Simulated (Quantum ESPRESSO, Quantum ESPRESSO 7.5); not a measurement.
## 1T-PtS2, 2 layers, AA stacking against a metal electrode: a series in the charge of the slab

Aim: how the results for 1T-PtS2, 2 layers, AA stacking against a metal electrode change with the charge of the slab.

Method: plane-wave DFT, PBE, GBRV ultrasoft pseudopotentials (geometry by pw.x at PBE-D3(BJ), GBRV ultrasoft), in Quantum ESPRESSO 7.5.

### 1. The starting structure

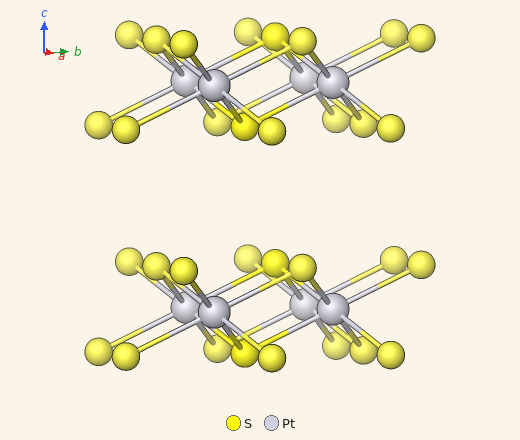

The cell as given, from the side, with the c axis up (sulfur yellow, platinum light grey). Some periodic images of atoms are drawn too.

The cell holds 6 atoms: 4 S and 2 Pt. Cell: a = 3.570 Å, b = 3.570 Å, c = 23.228 Å, α = 90.0°, β = 90.0°, γ = 120.0°. It derives from PtS2. Vacuum lies along c.

Set-up: The slab is relaxed neutral under PBE-D3(BJ), then held. ESM with bc3: vacuum below and a metal electrode about 6 Å above the top atoms. Fermi-Dirac smearing of 0.004 Ry and a dense mesh. Charges are set per cell from the starting area.

Members 2, 3, 4.5, 6, 7 and 8 took the same steps and show in the table alone.

### 2. Relaxing cell and ions of the reference

What the set-up leaves free in this member is relaxed.

ref.relax.in reads:

```
&control
  prefix = 'ref.relax'
  outdir = './out'
  pseudo_dir = './pseudo'
  nstep = 80
  forc_conv_thr = 0.0004
  calculation = 'vc-relax'
  etot_conv_thr = 1e-06
/
&system
  ibrav = 0
  nat = 6
  ntyp = 2
  ecutwfc = 50
  ecutrho = 250
  vdw_corr = 'grimme-d3'
  dftd3_version = 4
  occupations = 'smearing'
  smearing = 'fd'
  degauss = 0.004
/
&electrons
  conv_thr = 1e-09
  mixing_beta = 0.4
  electron_maxstep = 120
  mixing_mode = 'plain'
/
&ions
/
&cell
  cell_dofree = '2Dxy'
  press_conv_thr = 0.3
/
ATOMIC_SPECIES
  S   32.0600  s_pbe_v1.4.uspp.F.UPF
  Pt  195.0840  pt_pbe_v1.4.uspp.F.UPF
CELL_PARAMETERS angstrom
  3.57000000000000 0.00000000000000 0.00000000000000
  -1.78500000000000 3.09171069151045 0.00000000000000
  0.00000000000000 0.00000000000000 23.22817278676077
ATOMIC_POSITIONS crystal
  S   0.666666666700 0.333333333300 0.344409354685
  Pt  0.000000000000 0.000000000000 0.387763741874
  S   0.333333333300 0.666666666700 0.431118129063
  S   0.666666666700 0.333333333300 0.568881870937
  Pt  0.000000000000 0.000000000000 0.612236258126
  S   0.333333333300 0.666666666700 0.655590645315
K_POINTS automatic
  12 12 1 0 0 0
```

Launch:

```sh
> OMP_NUM_THREADS=1 mpirun -n 4 pw.x -nk 4 -in ref.relax.in > ref.relax.out
```

What it wrote:

```text
Program PWSCF v.7.5 starts
[citation notice left out]

     Parallel version (MPI & OpenMP), running on       4 processor cores
     Number of MPI processes:                 4
     Threads/MPI process:                     1

     MPI processes distributed on     1 nodes
[...]
Current dimensions of program PWSCF are:
     Max number of different atomic species (ntypx) = 10
     Max number of k-points (npk) =  40000
     Max angular momentum in pseudopotentials (lmaxx) =  4
     Message from routine setup:
     using ibrav=0 with symmetry is DISCOURAGED, use correct ibrav instead

     K-points division:     npool     =       4
     Subspace diagonalization in iterative solution of the eigenvalue problem:
     a serial algorithm will be used

     G-vector sticks info
     --------------------
     sticks:   dense  smooth     PW     G-vecs:    dense   smooth      PW
     Sum         769     637    187               115193    82637   13349

     Using Slab Decomposition

     bravais-lattice index     =            0
     lattice parameter (alat)  =       6.7463  a.u.
     unit-cell volume          =    1730.1299 (a.u.)^3
     number of atoms/cell      =            6
     number of atomic types    =            2
     number of electrons       =        56.00
     number of Kohn-Sham states=           34
     kinetic-energy cutoff     =      50.0000  Ry
     charge density cutoff     =     250.0000  Ry
     scf convergence threshold =      1.0E-09
     mixing beta               =       0.4000
     number of iterations used =            8  plain     mixing
     energy convergence thresh.=      1.0E-06
     force convergence thresh. =      4.0E-04
     press convergence thresh. =      3.0E-01
     Exchange-correlation=  SLA  PW   PBX  PBC
                           (   1   4   3   4   0   0   0)
     nstep                     =           80

     celldm(1)=   6.746322  celldm(2)=   0.000000  celldm(3)=   0.000000
     celldm(4)=   0.000000  celldm(5)=   0.000000  celldm(6)=   0.000000

     crystal axes: (cart. coord. in units of alat)
               a(1) = (   1.000000   0.000000   0.000000 )
               a(2) = (  -0.500000   0.866025   0.000000 )
               a(3) = (   0.000000   0.000000   6.506491 )

     reciprocal axes: (cart. coord. in units 2 pi/alat)
               b(1) = (  1.000000  0.577350 -0.000000 )
               b(2) = (  0.000000  1.154701  0.000000 )
               b(3) = (  0.000000 -0.000000  0.153693 )

     PseudoPot. # 1 for S  read from file:
     ./pseudo/s_pbe_v1.4.uspp.F.UPF
     Pseudo is Ultrasoft + core correction, Zval =  6.0
     Generated by new atomic code, or converted to UPF format
     Using radial grid of  907 points,  6 beta functions with:
                l(1) =   0
                l(2) =   0
                l(3) =   1
                l(4) =   1
                l(5) =   2
                l(6) =   2
     Q(r) pseudized with  8 coefficients,  rinner =    1.300   1.300   1.300
                                                       1.300   1.300

     PseudoPot. # 2 for Pt read from file:
     ./pseudo/pt_pbe_v1.4.uspp.F.UPF
     Pseudo is Ultrasoft + core correction, Zval = 16.0
     Generated by new atomic code, or converted to UPF format
     Using radial grid of  985 points,  6 beta functions with:
                l(1) =   0
                l(2) =   0
                l(3) =   1
                l(4) =   1
                l(5) =   2
                l(6) =   2
     Q(r) pseudized with  8 coefficients,  rinner =    1.300   1.300   1.300
                                                       1.300   1.300

     atomic species   valence    mass     pseudopotential
     S                 6.00    32.06000     S ( 1.00)
     Pt               16.00   195.08400     Pt( 1.00)

     12 Sym. Ops., with inversion, found

   Cartesian axes

     site n.     atom                  positions (alat units)
         1        S      tau(   1) = (   0.5000000   0.2886751   2.2408964  )
         2        Pt     tau(   2) = (   0.0000000   0.0000000   2.5229813  )
         3        S      tau(   3) = (  -0.0000000   0.5773503   2.8050662  )
         4        S      tau(   4) = (   0.5000000   0.2886751   3.7014248  )
         5        Pt     tau(   5) = (   0.0000000   0.0000000   3.9835097  )
         6        S      tau(   6) = (  -0.0000000   0.5773503   4.2655946  )

     --------------------------------------------
     DFT-D3 Dispersion Correction (3-body terms):
     --------------------------------------------
       Reference C6 values for interpolation:

         atom   Coordination number   C6
         S          0.000           268.01
         S          0.995           261.99
         S          1.990           251.62
         Pt         0.000           782.29
         Pt         1.919           692.72
         Pt         6.667           673.75

       Values used:

         atom   Coordination number  R0_AB[au]  C6      C8
         S          3.969            3.128    251.62  12327.25
         Pt         6.343            3.168    673.75  70061.90
         S          4.008            3.128    251.62  12327.25
         S          4.008            3.128    251.62  12327.25
         Pt         6.343            3.168    673.75  70061.90
         S          3.969            3.128    251.62  12327.25

         Molecular C6 ( Ry / a.u.^6 ) =     13291.14

     number of k points=    19  Fermi-Dirac smearing, width (Ry)=  0.0040
                       cart. coord. in units 2pi/alat
        k(    1) = (   0.0000000   0.0000000   0.0000000), wk =   0.0138889
        k(    2) = (   0.0000000   0.0962250   0.0000000), wk =   0.0833333
        k(    3) = (   0.0000000   0.1924501   0.0000000), wk =   0.0833333
        k(    4) = (   0.0000000   0.2886751   0.0000000), wk =   0.0833333
        k(    5) = (   0.0000000   0.3849002   0.0000000), wk =   0.0833333
        k(    6) = (   0.0000000   0.4811252   0.0000000), wk =   0.0833333
        k(    7) = (   0.0000000  -0.5773503   0.0000000), wk =   0.0416667
        k(    8) = (   0.0833333   0.1443376   0.0000000), wk =   0.0833333
        k(    9) = (   0.0833333   0.2405626   0.0000000), wk =   0.1666667
        k(   10) = (   0.0833333   0.3367877   0.0000000), wk =   0.1666667
[...]
k(   19) = (   0.3333333   0.5773503   0.0000000), wk =   0.0277778

     Dense  grid:   115193 G-vectors     FFT dimensions: (  36,  36, 225)

     Smooth grid:    82637 G-vectors     FFT dimensions: (  32,  32, 200)

     Estimated max dynamical RAM per process >     214.43 MB

[...]
Energy error            =      2.2E-02 Ry
     Gradient error          =      2.4E-02 Ry/Bohr
     Cell gradient error     =      1.3E+01 kbar

     number of scf cycles    =   3
     number of bfgs steps    =   2

     enthalpy           old  =    -518.0503954322 Ry
     enthalpy           new  =    -518.0721136059 Ry

     CASE: enthalpy          _new < enthalpy          _old

     new trust radius        =       0.0589169421 bohr
     new conv_thr            =       0.0000000006 Ry

     new unit-cell volume =   1803.89268 a.u.^3 (   267.30932 Ang^3 )
     density =      3.22038 g/cm^3

CELL_PARAMETERS (angstrom)
   3.645307820  -0.000000000   0.000000000
  -1.822653910   3.156929177   0.000000000
   0.000000000   0.000000000  23.228172787

ATOMIC_POSITIONS (crystal)
S                0.6666666667        0.3333333333        0.3377537843
Pt              -0.0000000000       -0.0000000000        0.3881464809
S                0.3333333333        0.6666666667        0.4380433510
S                0.6666666667        0.3333333333        0.5619566490
Pt              -0.0000000000       -0.0000000000        0.6118535191
S                0.3333333333        0.6666666667        0.6622462157

[...]
NEW-OLD atomic charge density approx. for the potential
     New effective cutoffs (rho, wfc):  249.03   49.97

     negative rho (up, down):  3.553E-01 0.000E+00

     total cpu time spent up to now is      159.8 secs

     per-process dynamical memory:   128.0 Mb

[...]
!    total energy              =    -518.07609258 Ry
[...]
Total force =     0.018931     Total SCF correction =     0.000123
[...]
number of bfgs steps    =   3
[...]
new trust radius        =       0.0744385880 bohr
[...]
!    total energy              =    -518.08017572 Ry
[...]
Total force =     0.006716     Total SCF correction =     0.000021
[...]
number of bfgs steps    =   4
[...]
new trust radius        =       0.0909631578 bohr
[...]
!    total energy              =    -518.08377718 Ry
[...]
Total force =     0.017793     Total SCF correction =     0.000007
[...]
number of bfgs steps    =   5
[...]
new trust radius        =       0.0742163553 bohr
[...]
!    total energy              =    -518.08676913 Ry
[...]
Total force =     0.009608     Total SCF correction =     0.000037
[...]
number of bfgs steps    =  17
[...]
new trust radius        =       0.1395632961 bohr
[...]
Self-consistent Calculation

     iteration #  1     ecut=    50.00 Ry     beta= 0.40
     Davidson diagonalization with overlap
     c_bands:  1 eigenvalues not converged
     ethr =  1.00E-06,  avg # of iterations = 14.5

     negative rho (up, down):  3.597E-01 0.000E+00

     total cpu time spent up to now is      851.1 secs

     total energy              =    -518.07286968 Ry
     estimated scf accuracy    <       0.03588771 Ry

[...]
iteration # 13     ecut=    50.00 Ry     beta= 0.40
[...]
negative rho (up, down):  3.597E-01 0.000E+00

[...]
End of self-consistent calculation

          k = 0.0000 0.0000 0.0000 ( 10377 PWs)   bands (ev):

   -52.2630 -52.2630 -52.2630 -52.2630 -52.1538 -52.1537 -13.7657 -13.4130
   -11.5347 -10.9456  -5.1575  -5.0971  -5.0971  -5.0699  -5.0699  -4.1998
    -2.3379  -2.3379  -2.3147  -2.3147  -0.8124  -0.1809  -0.1787   0.1116
     0.1116   0.3255   0.3255   1.1634   3.5634   3.5634   4.0068   4.0068
     6.0003   6.0531

          k = 0.0000 0.0963 0.0000 ( 10357 PWs)   bands (ev):

   -52.2643 -52.2643 -52.2633 -52.2633 -52.1536 -52.1536 -13.6788 -13.3262
   -11.5411 -10.9847  -5.2287  -5.0658  -5.0442  -5.0118  -4.9288  -4.1173
    -2.4878  -2.4401  -2.4217  -2.3820  -0.7909  -0.6371  -0.4022   0.1570
     0.2472   0.3684   0.4413   1.3869   3.1757   3.4281   3.5873   3.9092
     6.2160   6.2884

          k = 0.0000 0.1926 0.0000 ( 10365 PWs)   bands (ev):

   -52.2680 -52.2680 -52.2643 -52.2643 -52.1532 -52.1531 -13.4281 -13.0772
   -11.5592 -11.0906  -5.2757  -4.9603  -4.9017  -4.8549  -4.6440  -3.9307
    -2.9685  -2.8446  -2.5901  -2.5210  -1.2369  -1.1383  -0.1829   0.1721
     0.3283   0.3987   0.5003   1.2759   2.7573   2.8607   3.1864   3.7153
     6.6042   6.7361

          k = 0.0000 0.2889 0.0000 ( 10383 PWs)   bands (ev):

   -52.2731 -52.2731 -52.2656 -52.2656 -52.1525 -52.1525 -13.0470 -12.7045
   -11.5831 -11.2334  -5.2557  -4.8153  -4.7238  -4.6546  -4.2646  -4.0308
    -3.5720  -3.2128  -2.6872  -2.5931  -1.5463  -1.4170  -0.0615  -0.0346
    -0.0233   0.2209   0.3239   0.8653   2.2387   3.0013   3.0738   3.6302
     6.6100   7.0533

          k = 0.0000 0.3852 0.0000 ( 10341 PWs)   bands (ev):

   -52.2782 -52.2782 -52.2668 -52.2668 -52.1519 -52.1518 -12.6038 -12.2874
   -11.5992 -11.3724  -5.3608  -4.9977  -4.5908  -4.4953  -4.4756  -3.9657
    -3.6058  -3.0289  -2.5786  -2.4654  -1.7015  -1.4707  -0.8494  -0.4873
    -0.4314  -0.2314  -0.1810   0.5972   2.4476   3.1225   3.2457   3.7086
     6.4211   6.5930

          k = 0.0000 0.4815 0.0000 ( 10323 PWs)   bands (ev):

   -52.2819 -52.2819 -52.2678 -52.2678 -52.1514 -52.1513 -12.2191 -11.9683
   -11.5909 -11.4569  -5.7869  -5.5407  -4.5376  -4.4226  -4.2827  -3.6122
    -3.3004  -2.8670  -2.2233  -2.0915  -1.7769  -1.4640  -1.2529  -1.1358
    -1.0757  -0.8440  -0.6770   0.1361   2.9219   3.2141   3.4789   3.8332
     6.2846   6.4946

[...]
the Fermi energy is     1.8282 ev

!    total energy              =    -518.08699442 Ry
     estimated scf accuracy    <          2.0E-11 Ry
     smearing contrib. (-TS)   =      -0.00000555 Ry
     internal energy E=F+TS    =    -518.08698887 Ry

     The total energy is F=E-TS. E is the sum of the following terms:
     one-electron contribution =   -2954.13482572 Ry
     hartree contribution      =    1488.05332485 Ry
     xc contribution           =    -147.51206685 Ry
     ewald contribution        =    1095.65527817 Ry
     DFT-D3 Dispersion         =      -0.14869931 Ry

     convergence has been achieved in  13 iterations

     negative rho (up, down):  3.597E-01 0.000E+00

     Forces acting on atoms (cartesian axes, Ry/au):

     atom    1 type  1   force =     0.00000000   -0.00000000   -0.00449812
     atom    2 type  2   force =     0.00000000    0.00000000    0.00039992
     atom    3 type  1   force =    -0.00000000   -0.00000000    0.00443231
     atom    4 type  1   force =     0.00000000    0.00000000   -0.00443231
     atom    5 type  2   force =     0.00000000    0.00000000   -0.00039992
     atom    6 type  1   force =    -0.00000000    0.00000000    0.00449812

     Total force =     0.008949     Total SCF correction =     0.000042

     Computing stress (Cartesian axis) and pressure

     negative rho (up, down):  3.597E-01 0.000E+00
          total   stress  (Ry/bohr**3)                   (kbar)     P=        1.52
   0.00000524  -0.00000000   0.00000000            0.77       -0.00        0.00
   0.00000000   0.00000524   0.00000000            0.00        0.77        0.00
   0.00000000   0.00000000   0.00002043            0.00        0.00        3.01

     Energy error            =      2.3E-04 Ry
     Gradient error          =      4.5E-03 Ry/Bohr
     Cell gradient error     =      7.7E-01 kbar

     number of scf cycles    =  19
     number of bfgs steps    =  18

     enthalpy           old  =    -518.0867691349 Ry
     enthalpy           new  =    -518.0869944213 Ry

     CASE: enthalpy          _new < enthalpy          _old

     new trust radius        =       0.0125399766 bohr
     new conv_th
```

It took 19 min on 4 MPI ranks of Arm Neoverse V1, shared host; peak memory 0.96 GiB.

Relaxation path (22 of 24):

| step | energy less that of the first step (eV) | largest force (eV/Å) | volume (Å³) |
| --- | --- | --- | --- |
| 1 | 0.0000 | 3.0952 | 256.38 |
| 2 | -0.8309 | 1.6795 | 263.70 |
| 3 | -1.1264 | 0.6210 | 267.82 |
| 4 | -1.1805 | 0.2818 | 267.31 |
| 5 | -1.2360 | 0.1096 | 264.16 |
| 6 | -1.2850 | 0.2553 | 258.50 |
| 8 | -1.3113 | 0.0545 | 252.92 |
| 9 | -1.3116 | 0.0299 | 253.06 |
| 10 | -1.3118 | 0.0413 | 253.19 |
| 11 | -1.3120 | 0.0505 | 253.29 |
| 12 | -1.3125 | 0.0602 | 253.41 |
| 13 | -1.3132 | 0.0708 | 253.55 |
| 14 | -1.3143 | 0.0831 | 253.74 |
| 15 | -1.3159 | 0.0976 | 253.98 |
| 16 | -1.3183 | 0.1138 | 254.29 |
| 17 | -1.3217 | 0.1287 | 254.72 |
| 19 | -1.3288 | 0.1157 | 256.01 |
| 20 | -1.3298 | 0.0904 | 255.81 |
| 21 | -1.3312 | 0.0396 | 255.35 |
| 22 | -1.3315 | 0.0015 | 254.97 |
| 23 | -1.3315 | 0.0005 | 254.98 |
| 24 | -1.3313 | 0.0005 | 254.98 |

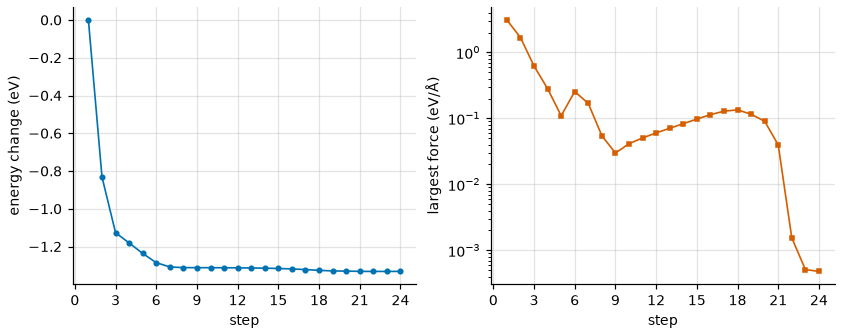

Energy and largest force along the relaxation.

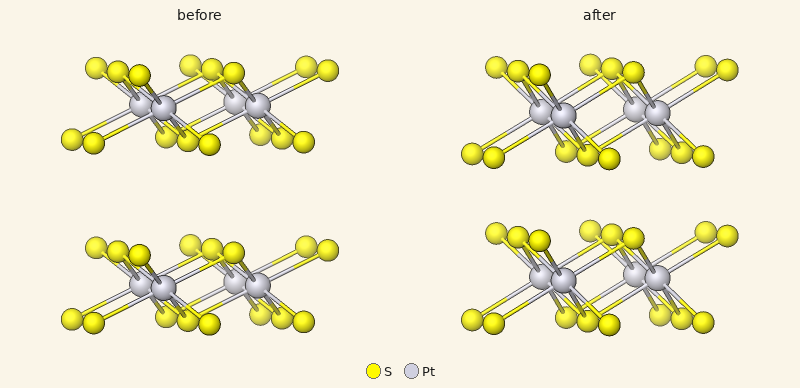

Before and after, at one scale.

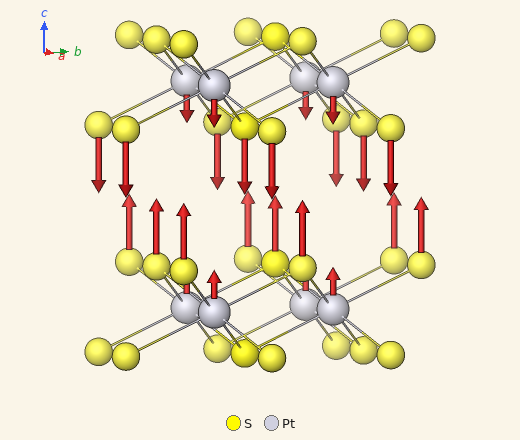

Displacements in the relaxation, exaggerated, measured against the changing cell; the longest in the cell stands for 0.42 Å. Some periodic images of atoms are drawn too.

| cell as run | before | after | change |
| --- | --- | --- | --- |
| a (Å) | 3.570 | 3.560 | -0.3 % |
| b (Å) | 3.570 | 3.560 | -0.3 % |

The atoms that moved most (Å, along periodic axes as changes of fractional coordinates times the final cell, across vacuum about the mean position):

```
atom     dx     dy      dz  length
  S3  0.000  0.000   0.418   0.418
  S4  0.000  0.000  -0.418   0.418
 Pt5  0.000  0.000  -0.215   0.215
 Pt2  0.000  0.000   0.215   0.215
  S6  0.000  0.000   0.019   0.019
  S1  0.000  0.000  -0.019   0.019
```

Final coordinates:

```xyz
6
Lattice="3.5603 0.0000 0.0000 -1.7801 3.0833 0.0000 0.0000 0.0000 23.2282" Properties=species:S:1:pos:R:3
S     1.7801    1.0278    7.9813
Pt    0.0000    0.0000    9.2216
S     0.0000    2.0555   10.4316
S     1.7801    1.0278   12.7965
Pt    0.0000    0.0000   14.0066
S     0.0000    2.0555   15.2469
```

 The last row is no step: it is a fresh SCF in the final cell with a new plane-wave basis, +0 meV from the row before.

Read from the output:

* free energy: -7048.9352 eV
* Fermi energy: 1.851 eV

(Part 1 of 3 ends here.)

[Logs are printed without paths, hosts, clocks, repeated set-up lines and the standing remarks that a program may print on its own settings, such as how far it seeks lower states.]

[Hosts, paths, dates, database ids (printed as entryN), source tags and the programs' standing remarks are cut or masked in the printed files.]

[Maps of the electrostatic potential energy from the unnamed code leave out the sawtooth potential of an applied field or a dipole correction, so their vacuum need not be flat; planar profiles and work functions include it.]
